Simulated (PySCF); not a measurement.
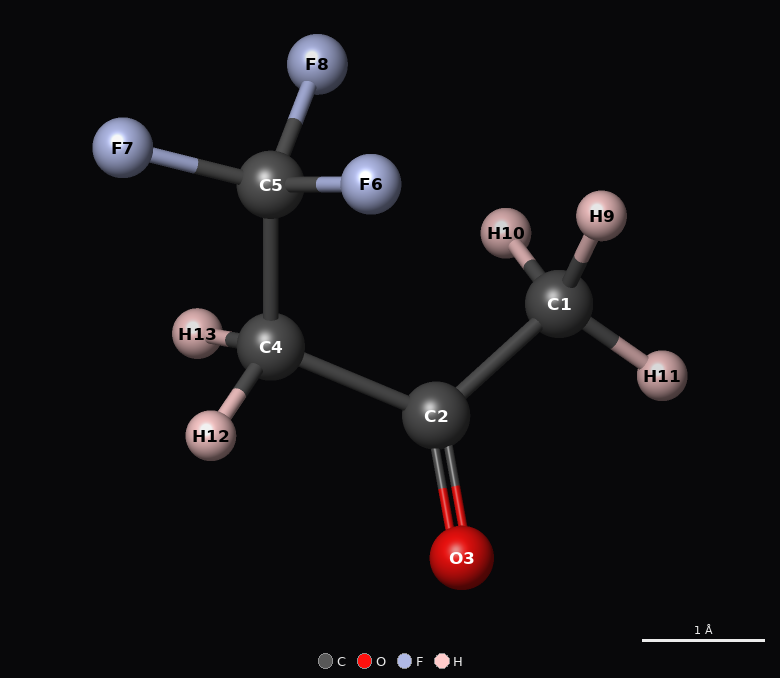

Numbered structure. The geometry was computed by an optimisation with PBE0-D3(BJ)/def2-SVP. No frequency run is at hand to confirm it as a minimum.

Q: Describe the coordination of atom 4.

A: C4 has 4 neighbours (C2 at 1.53, C5 at 1.51, H12 at 1.10, H13 at 1.10 Å); the arrangement is tetrahedral.

Q: How are the neighbours of atom 5 arranged?

A: C5 has 4 neighbours (C4 at 1.51, F6 at 1.34, F7 at 1.33, F8 at 1.34 Å); the arrangement is tetrahedral.

Q: What is the geometry at C2?

A: C2 has 3 neighbours (C1 at 1.50, O3 at 1.20, C4 at 1.53 Å); the arrangement is trigonal planar.

Q: Describe the coordination of atom 1.

A: C1 has 4 neighbours (C2 at 1.50, H9 at 1.10, H10 at 1.10, H11 at 1.10 Å); the arrangement is tetrahedral.

Q: What is the dihedral angle C2–C4–C5–F7?

A: 171° in size, that is anti.

Run time: the PBE0-D3(BJ)/def2-SVP geometry optimisation behind this (13 atoms in its input) took 76 s of wall time on one thread (processor not recorded).
